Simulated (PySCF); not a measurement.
C3H12Si2: NMR shielding calculation

System: C3H12Si2, SMILES CC[SiH2]C[SiH3].
Method: GIAO KT2/STO-3G NMR shielding, non-relativistic, gas phase (PySCF 2.14.0).

The geometry comes from this level: GFN2-xTB. Figures and captions count atoms from 1; the log counts them from 0 in places.

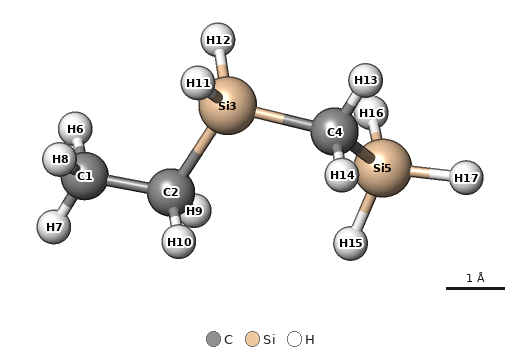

Figure 1. The structure as given in the input (ball-and-stick view, seen at a tilt; atoms are numbered from 1 in the order of the input). Bond lengths as drawn: C–C 1.52 Å, C–H 1.09 Å, C–Si 1.90 Å and H–Si 1.46 to 1.47 Å.

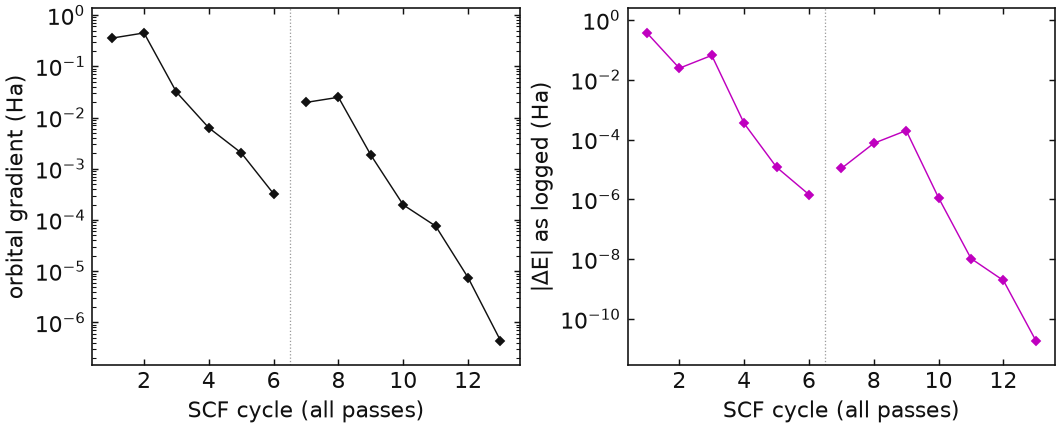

Figure 2. Convergence of the self-consistent field: orbital gradient and size of the energy change against the SCF cycle. The dotted line marks the change from a coarse to the final integration grid. The first 6 cycles use a coarse grid, the final grid takes over at cycle 7, and the field converges after 13 cycles in all.

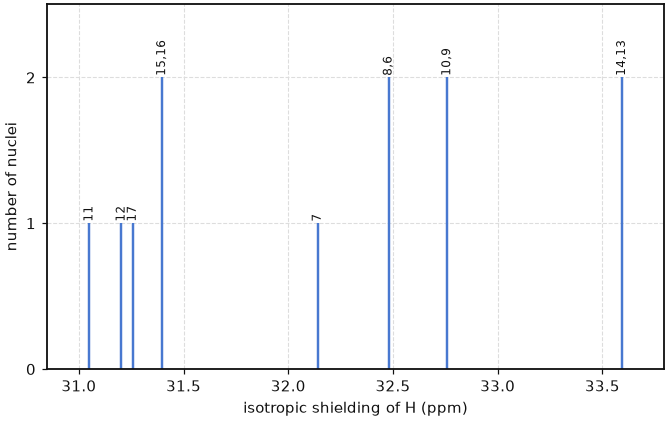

Figure 3. Isotropic shieldings of the hydrogen nuclei in this fixed geometry, labelled by atom number; shielding grows to the right, so chemical shift grows to the left. The least shielded is H11 (31.0 ppm), the most shielded H13 (33.6 ppm).

The input and output of the run follow.

**Input**
```
{"job": {"kind": "nmr", "xc": "KT2", "basis": "STO-3G", "pop": false}, "charge": 0, "multiplicity": 1}
C      2.676716     0.341954    -0.095185
C      1.216057     0.461108     0.321440
Si     0.182062    -1.062198    -0.154517
C     -1.621028    -0.810870     0.392000
Si    -2.491490     0.740396    -0.271449
H      2.756894     0.225686    -1.173552
H      3.242061     1.227048     0.194163
H      3.139645    -0.524502     0.371763
H      0.788721     1.353453    -0.139617
H      1.166686     0.620311     1.400531
H      0.737007    -2.257733     0.503143
H      0.238535    -1.267088    -1.608860
H     -2.191174    -1.687850     0.086333
H     -1.663655    -0.793679     1.481418
H     -1.877738     1.945518     0.292348
H     -2.401985     0.786344    -1.732890
H     -3.904312     0.714132     0.123019
```

The first line tells a small driver script what to run in PySCF; the rest is the geometry in Å.

Run as:
```bash
OMP_NUM_THREADS=1 python <driver script> task.json out
```

**What the program printed**
```
coarse grid: 13952 points
cycle   1  E = -699.5511629395  dE = -3.685e-01  |g| = 3.550e-01  |ddm| = 4.506e+00
cycle   2  E = -699.5267947415  dE =  2.437e-02  |g| = 4.490e-01  |ddm| = 1.135e+00
cycle   3  E = -699.5922228411  dE = -6.543e-02  |g| = 3.145e-02  |ddm| = 6.522e-01
cycle   4  E = -699.5925683189  dE = -3.455e-04  |g| = 6.298e-03  |ddm| = 5.715e-02
cycle   5  E = -699.5925801844  dE = -1.187e-05  |g| = 2.044e-03  |ddm| = 1.147e-02
cycle   6  E = -699.5925816289  dE = -1.444e-06  |g| = 3.240e-04  |ddm| = 3.387e-03
final grid: 121944 points
cycle   7  E = -699.6235004497  dE =  1.080e-05  |g| = 1.976e-02  |ddm| = 5.253e-02
cycle   8  E = -699.6234254554  dE =  7.499e-05  |g| = 2.489e-02  |ddm| = 6.343e-02
cycle   9  E = -699.6236254615  dE = -2.000e-04  |g| = 1.850e-03  |ddm| = 3.609e-02
cycle  10  E = -699.6236265834  dE = -1.122e-06  |g| = 1.972e-04  |ddm| = 2.862e-03
cycle  11  E = -699.6236265939  dE = -1.048e-08  |g| = 7.602e-05  |ddm| = 3.664e-04
cycle  12  E = -699.6236265958  dE = -1.929e-09  |g| = 7.488e-06  |ddm| = 1.118e-04
cycle  13  E = -699.6236265958  dE = -1.887e-11  |g| = 4.422e-07  |ddm| = 1.203e-05
converged SCF energy = -699.6236265958

GIAO shielding tensors (ppm)
atom      isotropic    diamagn.    paramagn.     s11        s22        s33       span
  0 C      212.439     242.710     -30.271    203.901    207.041    226.375     22.475
  1 C      222.599     248.238     -25.640    213.889    218.254    235.653     21.763
  2 Si     549.052     872.110    -323.058    514.013    540.483    592.660     78.647
  3 C      245.511     245.372       0.139    235.206    245.048    256.279     21.074
  4 Si     578.178     869.850    -291.671    550.701    560.821    623.013     72.311
  5 H       32.486      30.816       1.670     27.126     30.624     39.708     12.582
  6 H       32.140      29.323       2.817     26.771     28.694     40.955     14.184
  7 H       32.472      30.150       2.322     27.075     30.437     39.903     12.827
  8 H       32.777      35.350      -2.573     25.797     32.514     40.020     14.224
  9 H       32.740      33.887      -1.147     26.555     31.550     40.114     13.559
 10 H       31.050      33.109      -2.060     26.530     29.071     37.548     11.018
 11 H       31.203      34.328      -3.125     27.133     29.362     37.116      9.983
 12 H       33.607      30.551       3.055     26.706     30.259     43.854     17.149
 13 H       33.579      32.167       1.412     27.468     30.425     42.845     15.377
 14 H       31.393      33.399      -2.006     26.893     30.475     36.811      9.918
 15 H       31.401      32.474      -1.073     27.346     29.496     37.359     10.013
 16 H       31.257      29.969       1.288     27.260     28.187     38.323     11.063
```

**Summary**

```tsv
quantity	value
outcome	converged
total energy	−699.623627 hartree
HOMO	−5.37 eV
LUMO	6.21 eV
dipole moment	0.23 D
isotropic shielding, C	212.4 to 245.5 ppm
isotropic shielding, Si	549.1 to 578.2 ppm
isotropic shielding, H	31.0 to 33.6 ppm
hardware	1 CPU thread, shared host
wall time	6 s
peak memory	0.34 GiB
```

**Remarks**

Settings chosen away from the usual ones: KT2/STO-3G.

Hardware used: one thread of Intel Xeon Platinum 8488C. The machine was shared with other jobs.
